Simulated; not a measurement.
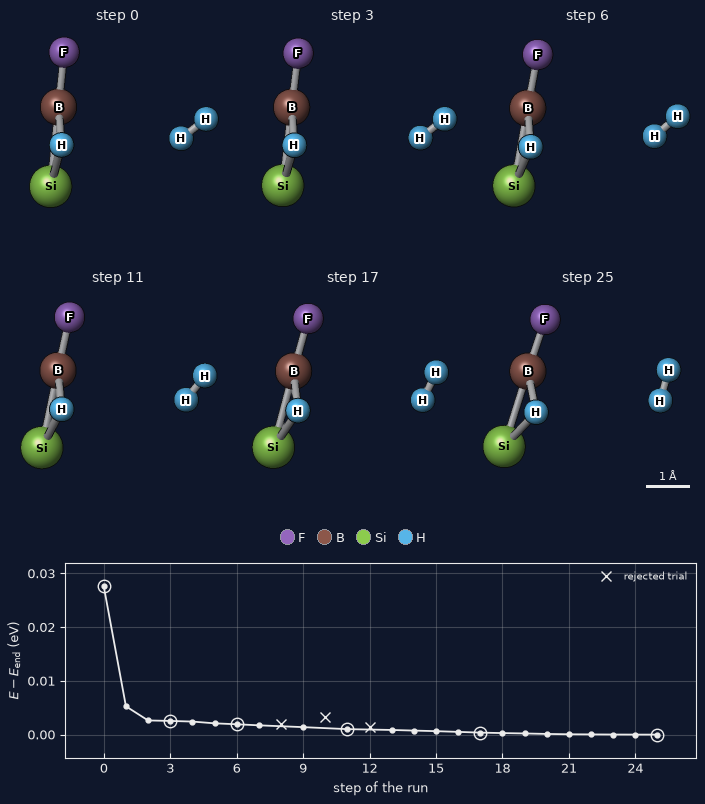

Frames of a relaxation of BSiH$_{3}$F (multiplicity 2), marked on the history of the run. A ball-and-stick model, seen face on.

Theory: UKS PBE0-D4/def2-TZVP.

The input:
```yaml
crystal:
  periodic: [false, false, false]
  atoms:
    - {symbol: F, position_ang: [-0.007678, -2.090027, 1.480983]}
    - {symbol: B, position_ang: [0.524707, -1.109342, 0.800006]}
    - {symbol: Si, position_ang: [1.254427, 0.360985, -0.126616]}
    - {symbol: H, position_ang: [-2.597304, -0.633856, -0.694186]}
    - {symbol: H, position_ang: [-1.880769, -0.363376, -0.778520]}
    - {symbol: H, position_ang: [0.224686, 0.260821, 1.234209]}
basis:
  gaussian: {orbitals: def2-TZVP}
magnetization: {spin_polarized: true, initial_magnetization: 1}
hamiltonian: {xc: pbe0, dispersion: d4}
relax: {f_tol: 0.005, max_steps: 200}
```

Launched with:
```bash
dft run in.yaml --threads 2 --pin off --events-out ev --progress --plain --max-ram 4352MiB
```

**What happens along the run?**

The energy falls by 0.028 eV in 22 accepted moves (25 points after the start). Largest force component: 0.71 eV/Å at the start, 0.0031 eV/Å at the end. The line search rejected the trial steps at points 8, 10, 12 of the run, counted from 0. The atom that moves furthest after the best rigid fit is Si3 (0.39 Å). By element the largest moves are Si 0.39 Å, H 0.31 Å, F 0.29 Å, B 0.06 Å. Near-neighbour distances that change, for instance: Si3–H6 1.709 → 1.678 Å, B2–Si3 1.885 → 1.858 Å, H4–H5 0.771 → 0.747 Å, F1–B2 1.307 → 1.293 Å. From step 0 to 3: H5 moves most (0.10 Å), energy −0.025 eV. From step 3 to 6: F1 moves most (0.11 Å), energy −0.001 eV. From step 6 to 11: H4 moves most (0.09 Å), energy −0.001 eV. From step 11 to 17: H4 moves most (0.11 Å), energy −0.001 eV. From step 17 to 25: Si3 moves most (0.10 Å), energy 0.000 eV.

| step | E − E(0), eV | largest force component, eV/Å | note |
| --- | --- | --- | --- |
| 0 | 0.0000 | 0.7060 |  |
| 1 | -0.0223 | 0.2118 |  |
| 2 | -0.0249 | 0.0175 |  |
| 3 | -0.0250 | 0.0159 |  |
| 4 | -0.0251 | 0.0205 |  |
| 5 | -0.0255 | 0.0180 |  |
| 6 | -0.0256 | 0.0339 |  |
| 7 | -0.0258 | 0.0316 |  |
| 8 | -0.0257 | 0.1942 | rejected |
| 9 | -0.0262 | 0.0515 |  |
| 10 | -0.0243 | 0.3209 | rejected |
| 11 | -0.0266 | 0.0067 |  |
| 12 | -0.0261 | 0.1646 | rejected |
| 13 | -0.0267 | 0.0323 |  |
| 14 | -0.0268 | 0.0527 |  |
| 15 | -0.0269 | 0.0567 |  |
| 16 | -0.0271 | 0.0449 |  |
| 17 | -0.0272 | 0.0388 |  |
| 18 | -0.0273 | 0.0414 |  |
| 19 | -0.0274 | 0.0284 |  |
| 20 | -0.0274 | 0.0155 |  |
| 21 | -0.0275 | 0.0280 |  |
| 22 | -0.0275 | 0.0178 |  |
| 23 | -0.0276 | 0.0055 |  |
| 24 | -0.0276 | 0.0060 |  |
| 25 | -0.0276 | 0.0031 |  |

Limits of the set-up: the start holds two separate molecules, 3.0 Å apart at their closest, whose relative position is a soft coordinate.

The PBE0-D4/def2-TZVP run behind this (6 atoms in its input) needed 68 s (wall time) on 2 threads of Arm Neoverse V1. The host was shared, so the time is rough. The program was a development build.
